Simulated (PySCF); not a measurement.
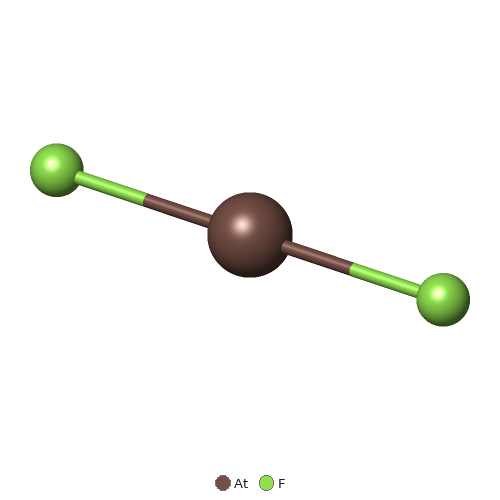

Charge −1, singlet. Harmonic vibrations computed with RKS-based PBE0, At def2-TZVPD with ECP60, F def2-TZVPD; scalar-relativistic core potentials; density fitting (PySCF 2.14.0) at a stationary point of the same level.

Is this a minimum or a saddle point?

Answer. A minimum: no imaginary frequency, and the lowest mode lies at 160 cm⁻¹.

How many vibrational modes are there, and where do they lie?

Answer. 4 modes: 160, 160, 397, 439 cm⁻¹.

The PySCF run behind this (3 atoms in its input) took 25 s (wall time) on 4 threads (processor not recorded).
